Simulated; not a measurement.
# Simulated STM of Au(322)

Wanted: filled- and empty-state images of Au(322).

Calculated with an electronic-structure code; plane-wave DFT, PBE, built-in PAW, in the first sound run; inputs show where later runs differ.

## Step 1: The structure

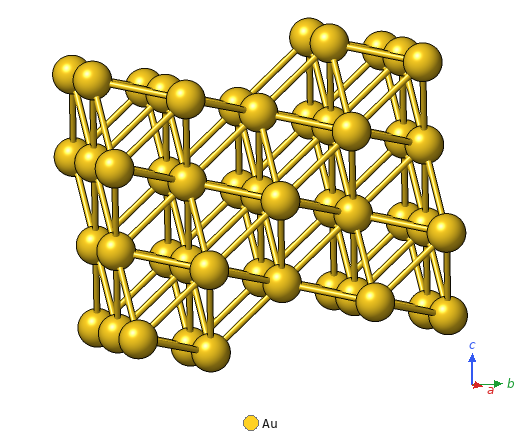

The starting structure, seen from the side, with the c axis up (gold yellow). 2×1×1 cells are drawn. Some periodic images of atoms are drawn too.

The cell holds 19 atoms: 19 Au. Its edges and angles: a = 2.885 Å, b = 11.895 Å, c = 25.906 Å, α = 90.0°, β = 90.0°, γ = 90.0°. Vacuum lies along c.

## Step 2: Relaxing the slab

The structure is relaxed first, because levels and dipoles at a surface follow the positions of the outer atoms.

input.yaml reads:

```yaml
crystal:
  lattice:
    - [2.88499567, 0.0, 0.0]
    - [0.0, 11.89514187, 0.0]
    - [0.0, 0.0, 25.9059081513]
  atoms:
    - { symbol: Au, position: [0.5, 0.38235294, 0.3281104816] }
    - { symbol: Au, position: [0.0, 0.17647059, 0.347209317] }
    - { symbol: Au, position: [0.5, 0.97058824, 0.3663081524] }
    - { symbol: Au, position: [0.0, 0.76470588, 0.3854069877] }
    - { symbol: Au, position: [0.5, 0.55882353, 0.4045058231] }
    - { symbol: Au, position: [0.0, 0.35294118, 0.4236046585] }
    - { symbol: Au, position: [0.5, 0.14705882, 0.4427034939] }
    - { symbol: Au, position: [0.0, 0.94117647, 0.4618023292] }
    - { symbol: Au, position: [0.5, 0.73529412, 0.4809011646] }
    - { symbol: Au, position: [0.0, 0.52941176, 0.5] }
    - { symbol: Au, position: [0.5, 0.32352941, 0.5190988354] }
    - { symbol: Au, position: [0.0, 0.11764706, 0.5381976708] }
    - { symbol: Au, position: [0.5, 0.91176471, 0.5572965061] }
    - { symbol: Au, position: [0.0, 0.70588235, 0.5763953415] }
    - { symbol: Au, position: [0.5, 0.5, 0.5954941769] }
    - { symbol: Au, position: [0.0, 0.29411765, 0.6145930123] }
    - { symbol: Au, position: [0.5, 0.08823529, 0.6336918476] }
    - { symbol: Au, position: [0.0, 0.88235294, 0.652790683] }
    - { symbol: Au, position: [0.5, 0.67647059, 0.6718895184] }
kpoints:
  mp_grid: { grid: [10, 3, 1] }
hamiltonian:
  xc: pbe
scf:
  occupations: { method: fermi_dirac, width: 0.1 }
  convergence: { dr2_threshold: 1.0e-08 }
efield:
  axis: 3
  dipole_correction: true
  ramp_position: 0.97
  ramp_width: 0.06
relax:
  f_tol: 0.015
  max_steps: 90
  constraints: [{ sites: [0, 1, 2, 3, 4, 5] }]
output:
  write_potential: true
  write_density: true
  volumetric_format: npy
```

Launch:

```sh
dft run input.yaml --threads 4 --pin off --max-ram 12288MiB --backend cpu --events-out ev --progress --plain --runs-dir out
```

Numbers of over 12 decimals in the logs are rounded to 6 here.

Log:

```text
Engine: dft, x86_64-unknown-linux-gnu
Pseudopotentials: kind: paw
Pseudopotential: Au, paw, valence charge 19, recommended cutoff 420 eV (normal), Au.paw
Functional definition: PBE
  parameter kappa = 0.804
  parameter beta = 0.066725
  exchange = pbe_x(kappa = kappa, mu = beta*pi^2/3)
  correlation = pbe_c(beta = beta)
Crystal: 19 atoms, lattice volume = 889.024 Å³
Basis set: ecut = 420 eV, 17381 PW (Γ), exchange–correlation on 40×160×360 points (8 copies of the dense FFT grid, shifted against one another)
Bands: 217, of which v1, the nominal top of the filled ones, is band 181 counted from 1 (180 counted from 0)
Symmetry: 2 space group operations
k-points: 12 of 30 (time reversal used)
Non-local potential: Au, projectors of the file, l = 0: 3, l = 1: 2, l = 2: 2, l = 3: 1
PAW form: soft (Blöchl's): semilocal exchange-correlation on the pseudo side does not see the compensation charge
PAW one-centre angular grid: Au, 590 points (default); XC on 64 Gauss nodes
Initial density: superposition of atomic densities (neutral atoms: chi_scale 0, normalization atom), corrected by the library's trained network
Initial wavefunctions: pseudopotential atomic-orbital guess
Functional: x = pbe(κ = 0.804, μ = 0.219515), c = pbe(β = 0.066725)
SCF iter   1: F=—  HF=-249833.601314 eV  |F-HF|=—  |Δ(HF+E_count)|=         —  Δρ=2.59e-3  dr2=9.16e-1  ethr=1.77e-3  p=-0.000 e·Å  D=-5.47e-11 V/Å  ΔV_dip=0.00 eV  dr2_dipole=5.05e-8  V_vac-E_F(+/−)=4.65/4.65 eV  ⟨swp⟩=7.4  Hψ=10612  notcnv=0  defer=167
efield: sawtooth ramp at fractional position 0.9700 (set: `efield.ramp_position`, or a place that a band, a saddle search or an elastic batch's reference lends), width 0.0600; the density the first Hamiltonian is built on has a dipole p = -0.000 e·Å; the dipole correction subtracts the counter field D = -5.47e-11 V/Å, which shifts the + side's vacuum level by +0.00 eV against the − side's; the planar-averaged density in the ramp window peaks in size at 1.2e-6 e/Å³
preconditioner: auto → LDOS  [metal: Δε(μ)=0.006 eV  Ē_g=8.829 eV  σ=0.100 eV  W_gap=0.01  n_scr=172 (ndim 8)  ℏωp=18.0 eV  f_vac=0.588  D(μ)=7.44/eV (n_scr^D=38)  β→1.0]
SCF iter   2: F=—  HF=-249833.595426 eV  |F-HF|=—  |Δ(HF+E_count)|=   5.89e-3  Δρ=2.16e-3  dr2=1.07e-1  ethr=2.54e-4  p=-0.000 e·Å  D=-3.70e-7 V/Å  ΔV_dip=0.00 eV  dr2_dipole=1.40e-7  V_vac-E_F(+/−)=5.09/5.09 eV  ⟨swp⟩=2.1  Hψ=4019  notcnv=0  defer=252
SCF iter   3: F=—  HF=-249833.578342 eV  |F-HF|=—  |Δ(HF+E_count)|=   1.71e-2  Δρ=5.18e-4  dr2=7.17e-3  ethr=2.97e-5  p=0.000 e·Å  D=5.29e-6 V/Å  ΔV_dip=-0.00 eV  dr2_dipole=5.56e-10  V_vac-E_F(+/−)=5.02/5.02 eV  ⟨swp⟩=2.0  Hψ=3634  notcnv=0  defer=252
SCF iter   4: F=—  HF=-249833.577501 eV  |F-HF|=—  |Δ(HF+E_count)|=   8.42e-4  Δρ=2.02e-4  dr2=1.25e-3  ethr=1.98e-6  p=-0.000 e·Å  D=-1.78e-6 V/Å  ΔV_dip=0.00 eV  dr2_dipole=4.33e-9  V_vac-E_F(+/−)=5.05/5.05 eV  ⟨swp⟩=2.3  Hψ=3743  notcnv=0  defer=252
SCF iter   5: F=—  HF=-249833.577355 eV  |F-HF|=—  |Δ(HF+E_count)|=   1.46e-4  Δρ=5.62e-5  dr2=6.12e-5  ethr=3.45e-7  p=0.000 e·Å  D=1.75e-6 V/Å  ΔV_dip=-0.00 eV  dr2_dipole=7.79e-10  V_vac-E_F(+/−)=5.06/5.06 eV  ⟨swp⟩=2.7  Hψ=3837  notcnv=0  defer=252
SCF iter   6: F=—  HF=-249833.577340 eV  |F-HF|=—  |Δ(HF+E_count)|=   1.51e-5  Δρ=1.91e-5  dr2=4.15e-6  ethr=1.70e-8  p=0.000 e·Å  D=4.03e-7 V/Å  ΔV_dip=-0.00 eV  dr2_dipole=1.05e-12  V_vac-E_F(+/−)=5.06/5.06 eV  ⟨swp⟩=2.8  Hψ=4179  notcnv=0  defer=252
SCF iter   7: F=—  HF=-249833.576788 eV  |F-HF|=—  |Δ(HF+E_count)|=   5.52e-4  Δρ=5.38e-6  dr2=3.00e-7  ethr=1.15e-9  p=0.000 e·Å  D=1.18e-7 V/Å  ΔV_dip=-0.00 eV  dr2_dipole=4.35e-12  V_vac-E_F(+/−)=5.06/5.06 eV  ⟨swp⟩=2.0  Hψ=3789  notcnv=0  defer=240
SCF iter   8: F=—  HF=-249833.576788 eV  |F-HF|=—  |Δ(HF+E_count)|=   4.23e-7  Δρ=1.94e-6  dr2=4.56e-8  ethr=8.31e-11  p=0.000 e·Å  D=1.33e-7 V/Å  ΔV_dip=-0.00 eV  dr2_dipole=2.20e-12  V_vac-E_F(+/−)=5.06/5.06 eV  ⟨swp⟩=3.1  Hψ=4870  notcnv=0  defer=240
SCF iter   9: F=-249833.576788 eV  HF=-249833.576788 eV  |F-HF|=5.32e-8  |Δ(HF+E_count)|=   4.97e-8  Δρ=5.48e-7  dr2=3.63e-9  ethr=2.77e-12  p=-0.000 e·Å  D=-7.53e-9 V/Å  ΔV_dip=0.00 eV  dr2_dipole=9.79e-15  V_vac-E_F(+/−)=5.06/5.06 eV  ⟨swp⟩=10.1  Hψ=17742  notcnv=0
SCF 1 converged in 9 iterations: F = -249833.576788 eV  dr2 = 3.63e-9
  greatest PAW one-centre occupation: 1.000 electrons in one spin orbital (limit 2), on the Au atom at site 14 (counted from 0), in its partial waves of l = 0
relax step   1: F+E_penalty+E_count = -249833.57678849 eV  Δ(F+E_penalty+E_count) = +0.000e0 eV  max|allowed force component| = 6.564e-1 eV/Å  Δτ_max = 0.0000 Å  (9 SCF iters, accepted)
Initial density: handed on by an earlier stage of this run
Initial wavefunctions: those handed on with the density
iter 1 solved again at ethr=4.08e-5 eV; its pass at ethr=3.10e-3 eV (dr2=1.47e-1 eV) is discarded
SCF iter   1: F=—  HF=-249833.850990 eV  |F-HF|=—  |Δ(HF+E_count)|=         —  Δρ=4.08e-3  dr2=1.34e-1  ethr=4.08e-5  p=0.000 e·Å  D=6.98e-8 V/Å  ΔV_dip=-0.00 eV  dr2_dipole=1.13e-3  V_vac-E_F(+/−)=5.09/5.09 eV  ⟨swp⟩=2.0  Hψ=10159  notcnv=0  defer=257
efield: sawtooth ramp at fractional position 0.9700 (set: `efield.ramp_position`, or a place that a band, a saddle search or an elastic batch's reference lends), width 0.0600; the density the first Hamiltonian is built on has a dipole p = 0.000 e·Å; the dipole correction subtracts the counter field D = 6.98e-8 V/Å, which shifts the + side's vacuum level by -0.00 eV against the − side's; the planar-averaged density in the ramp window peaks in size at 2.5e-6 e/Å³
preconditioner: auto → LDOS  [metal: Δε(μ)=0.005 eV  Ē_g=8.881 eV  σ=0.100 eV  W_gap=0.01  n_scr=172 (ndim 8)  ℏωp=18.0 eV  f_vac=0.584  D(μ)=7.48/eV (n_scr^D=38)  β→1.0]
SCF iter   2: F=—  HF=-249833.856107 eV  |F-HF|=—  |Δ(HF+E_count)|=   5.12e-3  Δρ=2.71e-3  dr2=1.92e-1  ethr=3.71e-5  p=0.011 e·Å  D=2.23e-3 V/Å  ΔV_dip=-0.06 eV  dr2_dipole=2.44e-2  V_vac-E_F(+/−)=5.03/5.08 eV  ⟨swp⟩=2.0  Hψ=4112  notcnv=0  defer=257
SCF iter   3: F=—  HF=-249833.815589 eV  |F-HF|=—  |Δ(HF+E_count)|=   4.05e-2  Δρ=5.05e-4  dr2=4.70e-3  ethr=3.71e-5  p=-0.004 e·Å  D=-8.62e-4 V/Å  ΔV_dip=0.02 eV  dr2_dipole=7.04e-4  V_vac-E_F(+/−)=5.10/5.08 eV  ⟨swp⟩=2.0  Hψ=3991  notcnv=0  defer=257
SCF iter   4: F=—  HF=-249833.815532 eV  |F-HF|=—  |Δ(HF+E_count)|=   5.73e-5  Δρ=2.56e-4  dr2=1.81e-3  ethr=1.30e-6  p=-0.004 e·Å  D=-7.98e-4 V/Å  ΔV_dip=0.02 eV  dr2_dipole=1.46e-4  V_vac-E_F(+/−)=5.10/5.08 eV  ⟨swp⟩=2.7  Hψ=4166  notcnv=0  defer=257
[...]
efield: sawtooth ramp at fractional position 0.9700 (set: `efield.ramp_position`, or a place that a band, a saddle search or an elastic batch's reference lends), width 0.0600; the density the first Hamiltonian is built on has a dipole p = -0.011 e·Å; the dipole correction subtracts the counter field D = -2.24e-3 V/Å, which shifts the + side's vacuum level by +0.06 eV against the − side's; the planar-averaged density in the ramp window peaks in size at 1.8e-6 e/Å³
preconditioner: auto → LDOS  [metal: Δε(μ)=0.018 eV  Ē_g=8.750 eV  σ=0.100 eV  W_gap=0.04  n_scr=172 (ndim 8)  ℏωp=18.0 eV  f_vac=0.576  D(μ)=7.59/eV (n_scr^D=38)  β→1.0]
SCF iter   2: F=—  HF=-249833.975511 eV  |F-HF|=—  |Δ(HF+E_count)|=   9.11e-4  Δρ=7.27e-4  dr2=7.65e-3  ethr=3.65e-6  p=-0.008 e·Å  D=-1.62e-3 V/Å  ΔV_dip=0.04 eV  dr2_dipole=1.82e-4  V_vac-E_F(+/−)=5.17/5.12 eV  ⟨swp⟩=2.2  Hψ=4633  notcnv=0  defer=257
SCF iter   3: F=—  HF=-249833.973206 eV  |F-HF|=—  |Δ(HF+E_count)|=   2.30e-3  Δρ=1.41e-4  dr2=2.93e-4  ethr=2.12e-6  p=-0.009 e·Å  D=-1.78e-3 V/Å  ΔV_dip=0.05 eV  dr2_dipole=3.51e-5  V_vac-E_F(+/−)=5.17/5.12 eV  ⟨swp⟩=2.0  Hψ=4000  notcnv=0  defer=257
SCF iter   4: F=—  HF=-249833.973133 eV  |F-HF|=—  |Δ(HF+E_count)|=   7.30e-5  Δρ=3.59e-5  dr2=2.75e-5  ethr=8.11e-8  p=-0.009 e·Å  D=-1.88e-3 V/Å  ΔV_dip=0.05 eV  dr2_dipole=4.63e-6  V_vac-E_F(+/−)=5.17/5.12 eV  ⟨swp⟩=3.0  Hψ=4858  notcnv=0  defer=257
SCF iter   5: F=—  HF=-249833.972552 eV  |F-HF|=—  |Δ(HF+E_count)|=   5.80e-4  Δρ=1.44e-5  dr2=4.04e-6  ethr=7.63e-9  p=-0.009 e·Å  D=-1.89e-3 V/Å  ΔV_dip=0.05 eV  dr2_dipole=1.05e-6  V_vac-E_F(+/−)=5.17/5.12 eV  ⟨swp⟩=2.1  Hψ=3671  notcnv=0  defer=257
SCF iter   6: F=—  HF=-249833.972553 eV  |F-HF|=—  |Δ(HF+E_count)|=   1.88e-7  Δρ=4.52e-6  dr2=3.74e-7  ethr=1.12e-9  p=-0.009 e·Å  D=-1.91e-3 V/Å  ΔV_dip=0.05 eV  dr2_dipole=4.11e-8  V_vac-E_F(+/−)=5.17/5.12 eV  ⟨swp⟩=2.3  Hψ=3740  notcnv=0  defer=257
SCF iter   7: F=—  HF=-249833.972553 eV  |F-HF|=—  |Δ(HF+E_count)|=   7.19e-8  Δρ=1.19e-6  dr2=1.52e-8  ethr=1.04e-10  p=-0.009 e·Å  D=-1.92e-3 V/Å  ΔV_dip=0.05 eV  dr2_dipole=1.94e-9  V_vac-E_F(+/−)=5.17/5.12 eV  ⟨swp⟩=2.7  Hψ=3755  notcnv=0  defer=257
SCF iter   8: F=-249833.972553 eV  HF=-249833.972553 eV  |F-HF|=1.33e-8  |Δ(HF+E_count)|=   6.59e-8  Δρ=3.61e-7  dr2=1.75e-9  ethr=2.77e-12  p=-0.009 e·Å  D=-1.92e-3 V/Å  ΔV_dip=0.05 eV  dr2_dipole=8.19e-12  V_vac-E_F(+/−)=5.17/5.12 eV  ⟨swp⟩=9.5  Hψ=16870  notcnv=0
SCF 5 converged in 8 iterations: F = -249833.972553 eV  dr2 = 1.75e-9
relax step   5: F+E_penalty+E_count = -249833.97255267 eV  Δ(F+E_penalty+E_count) = -2.177e-3 eV  max|allowed force component| = 7.923e-3 eV/Å  Δτ_max = 0.0461 Å  (8 SCF iters, accepted)
NSCF: frozen V_eff on 12 k-points
the band table was solved once a step of the walk had ended and its energy, with any forces and stress, was formed, with the checks that follow a solve (12543 applications of the Hamiltonian). They found nothing against the state; the energy, forces and stress were not computed again (output.eigenvalues in the input reference)
WARN: The output density's exchange-correlation potential varies sharply where the density is thin. Do not read a vacuum level from v_tot or v_xc, or from such a field of the output density. On a cell that repeats whose density bears no net charge and no dipole along the vacuum's axis use v_es (v_loc + v_h of the components); under efield.dipole_correction with no amplitude use v_es + v_field, which holds any externa [...]
SCF converged after 8 iterations
Free energy (F): -249833.972553 eV
Harris-Foulkes:  -249833.972553 eV  (|F-HF|=1.33e-8)
Internal energy: -249833.733276 eV  (E = F + TS)
E sigma→0 (E₀):  -249833.852914 eV
Entropy (-TS):   -0.239277 eV (-12.594 meV/atom)
Fermi energy:    4.183127 eV
Dipole field:    D = -0.001918 V/Å  (p = -0.009424 e·Å, saw-weighted, corrected)
Work function:   Φ+ = 5.1704 eV   Φ− = 5.1207 eV
Levels:          The Fermi level and band energies are counted from a zero that moves with the ramp; work functions are not
--- Per-component energies (eV) ---
  E_band       = -9724.223027
  E_kinetic    = 11477.628594
  E_local      = -604182.572454  (includes V_loc(G=0)·N_el)
  E_nonlocal   = 1413.313608
  E_hartree    = 296827.259188
  E_xc         = -4319.730939
  E_vxc        = -5211.623410  (∫ρ·V_xc dr)
  E_paw        = -184430.346534  (= ΣΔE_a)
  E_vpaw       = -6875.619977  (= ΣTr[D̂ρ^β])
  E_aug_tail   = 0.027392  (compensation charges beyond the density's cutoff)
  E_efield     = 0.000009  (sawtooth field / dipole correction)
  E_vefield    = 0.116874  (∫n·V_field dr)
  E_ewald      = 233380.687859
  E_smearing   = -0.239277  (= −TS)
  E_closure    = -0.000000  (closes the sum)
  Σ components = -249833.972553   (vs F -249833.972553, Δ=0.00e0)
--- Forces (eV/Å), atoms counted from 1 ---
  atom   1  Au     0.00000000    -0.11638063     0.03970537
  atom   2  Au    -0.00000000    -0.26795828    -0.12432946
  atom   3  Au     0.00000000    -0.01047974    -0.00462895
  atom   4  Au    -0.00000000     0.09965947    -0.01623119
  atom   5  Au    -0.00000000     0.26937534    -0.28911322
  atom   6  Au     0.00000000     0.04739498     0.39138467
  atom   7  Au    -0.00000000    -0.00013438    -0.00133569
  atom   8  Au     0.00000000    -0.00054021    -0.00085294
  atom   9  Au     0.00000000     0.00043123     0.00546583
  atom  10  Au     0.00000000     0.00026932     0.00055067
  atom  11  Au    -0.00000000    -0.00792300     0.00427893
  atom  12  Au     0.00000000    -0.00245165     0.00115386
  atom  13  Au     0.00000000     0.00115825    -0.00390707
  atom  14  Au    -0.00000000    -0.00192693    -0.00397707
  atom  15  Au     0.00000000     0.00163658     0.00537277
  atom  16  Au    -0.00000000    -0.00029709    -0.00087973
  atom  17  Au    -0.00000000     0.00001834    -0.00431616
  atom  18  Au    -0.00000000    -0.00610188     0.00539596
  atom  19  Au    -0.00000000    -0.00575548    -0.00372493
  max |Σ_I F_I| component: 1.17e-5 eV/Å
--- Band table (eV; the first three rows and the last of 12) ---
  k-point 0: bands = [... 177 lower, 2.4636, 2.6972, 2.7531, 2.8327, 2.9024, 3.2160, 3.7606, 3.8267, ... 32 higher]
  k-point 1: bands = [... 177 lower, 2.4156, 2.6094, 2.6504, 2.7340, 2.7897, 3.2420, 3.4139, 4.1722, ... 32 higher]
  k-point 2: bands = [... 177 lower, 2.3892, 2.5266, 2.6524, 3.4801, 3.5918, 3.6211, 4.0476, 4.1530, ... 32 higher]
  k-point 11: bands = [... 177 lower, 4.8551, 4.8734, 5.5424, 5.6136, 5.6627, 5.7415, 5.9001, 5.9601, ... 32 higher]
--- Relaxed structure (5 steps of the walk, 5 accepted, 0 SCFs on fresh bases) ---
  F+E_penalty+E_count = -249833.97255267 eV   max|allowed force component| = 7.923e-3 eV/Å
  atoms:
    - { symbol: Au, position: [0.5, 0.382353, 0.328110] }
    - { symbol: Au, position: [0.0, 0.17647059, 0.347209317] }
    - { symbol: Au, position: [0.5, 0.970588, 0.366308] }
    - { symbol: Au, position: [0.0, 0.764706, 0.385407] }
    - { symbol: Au, position: [0.5, 0.55882353, 0.404506] }
    - { symbol: Au, position: [0.0, 0.35294118, 0.423605] }
    - { symbol: Au, position: [0.5, 0.145765, 0.448354] }
    - { symbol: Au, position: [5.8871453876950654e-18, 0.936909, 0.467708] }
    - { symbol: Au, position: [0.5, 0.727017, 0.485759] }
    - { symbol: Au, position: [5.526456077562016e-18, 0.518444, 0.505543] }
    - { symbol: Au, position: [0.5, 0.317052, 0.526845] }
    - { symbol: Au, position: [8.814347557700166e-18, 0.109118, 0.547039] }
    - { symbol: Au, position: [0.5, 0.899941, 0.566224] }
    - { symbol: Au, position: [6.4904927637289904e-18, 0.688211, 0.582906] }
    - { symbol: Au, position: [0.5, 0.485222, 0.613357] }
    - { symbol: Au, position: [1.4698539877482328e-17, 0.283576, 0.629337] }
    - { symbol: Au, position: [0.5, 0.084339, 0.648996] }
    - { symbol: Au, position: [1.542170520497931e-17, 0.886036, 0.668260] }
    - { symbol: Au, position: [0.5, 0.682305, 0.678293] }
```

It took 3.3 min on 4 threads of Intel Xeon Platinum 8559C (Emerald Rapids), shared host; peak memory 4.1 GiB.

Relaxation path:

```
step  energy less that of the first step (eV)  largest force component (eV/Å)
   1                                   0.0000                          0.6564
   2                                  -0.2378                          0.2659
   3                                  -0.3711                          0.0983
   4                                  -0.3936                          0.0379
   5                                  -0.3958                          0.0079
```

Forces are held to the 2 operations that the run works with; a distortion that breaks them can't arise in this run.

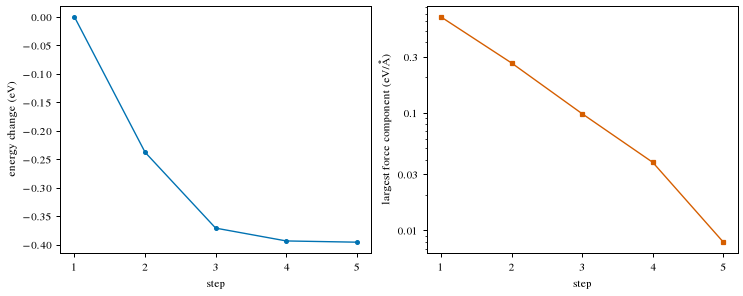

Energy and largest force along the relaxation.

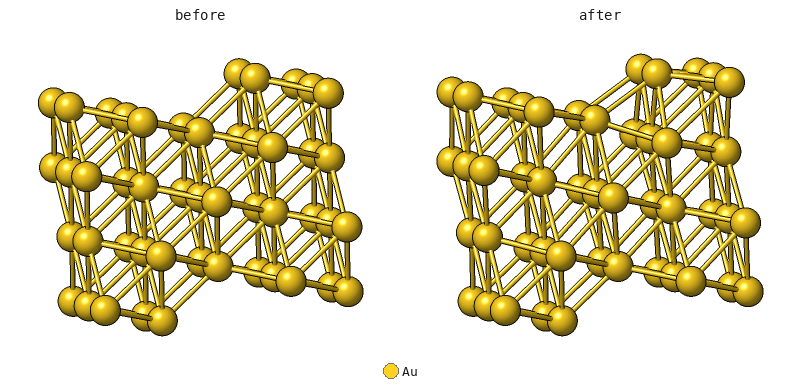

Before and after, at one scale.

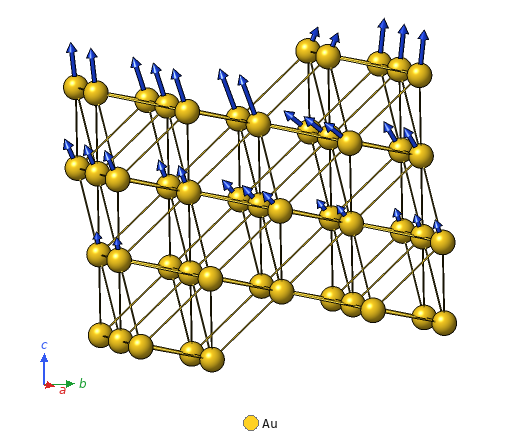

Displacements in the relaxation, exaggerated; the longest in the cell stands for 0.50 Å. 2×1×1 cells are drawn. Some periodic images of atoms are drawn too.

The atoms that moved most (Å):

```
atom     dx      dy     dz  length
Au15  0.000  -0.176  0.463   0.495
Au18  0.000   0.044  0.401   0.403
Au16  0.000  -0.125  0.382   0.402
Au17  0.000  -0.046  0.396   0.399
Au13  0.000  -0.141  0.231   0.271
Au14  0.000  -0.210  0.169   0.270
Au12  0.000  -0.101  0.229   0.251
Au11  0.000  -0.077  0.201   0.215
```

The relaxed structure:

```cif
data_structure
_symmetry_space_group_name_H-M 'P 1'
_symmetry_Int_Tables_number 1
_cell_length_a 2.8850
_cell_length_b 11.8951
_cell_length_c 25.9059
_cell_angle_alpha 90.000
_cell_angle_beta 90.000
_cell_angle_gamma 90.000
_cell_volume 889.02
loop_
_atom_site_label
_atom_site_type_symbol
_atom_site_fract_x
_atom_site_fract_y
_atom_site_fract_z
_atom_site_occupancy
Au1 Au 0.50000 0.38235 0.32811 1
Au2 Au 0.00000 0.17647 0.34721 1
Au3 Au 0.50000 0.97059 0.36631 1
Au4 Au 0.00000 0.76471 0.38541 1
Au5 Au 0.50000 0.55882 0.40451 1
Au6 Au 0.00000 0.35294 0.42360 1
Au7 Au 0.50000 0.14576 0.44835 1
Au8 Au 0.00000 0.93691 0.46771 1
Au9 Au 0.50000 0.72702 0.48576 1
Au10 Au 0.00000 0.51844 0.50554 1
Au11 Au 0.50000 0.31705 0.52685 1
Au12 Au 0.00000 0.10912 0.54704 1
Au13 Au 0.50000 0.89994 0.56622 1
Au14 Au 0.00000 0.68821 0.58291 1
Au15 Au 0.50000 0.48522 0.61336 1
Au16 Au 0.00000 0.28358 0.62934 1
Au17 Au 0.50000 0.08434 0.64900 1
Au18 Au 0.00000 0.88604 0.66826 1
Au19 Au 0.50000 0.68231 0.67829 1
```

Numbers from this step:

```
energy at zero smearing        : -249833.8529 eV
work function, upper face      : 5.170 eV
work function, lower face      : 5.121 eV
dipole along the normal        : -0.009424 e·Å
step between the vacuum levels : 0.04969 eV
```

The relaxation took 5 steps and lowered the energy by 0.40 eV; the largest force on the free atoms ends at 0.0079 eV/Å.

The work function of the upper face is 5.17 eV.

[end of part 1 of 3]

[Logs are printed without paths, hosts, clocks, repeated set-up lines and the standing remarks that a program may print on its own settings, such as how far it seeks lower states.]

[Hosts, paths, dates, database ids (printed as entryN), source tags and the programs' standing remarks are cut or masked in the printed files.]
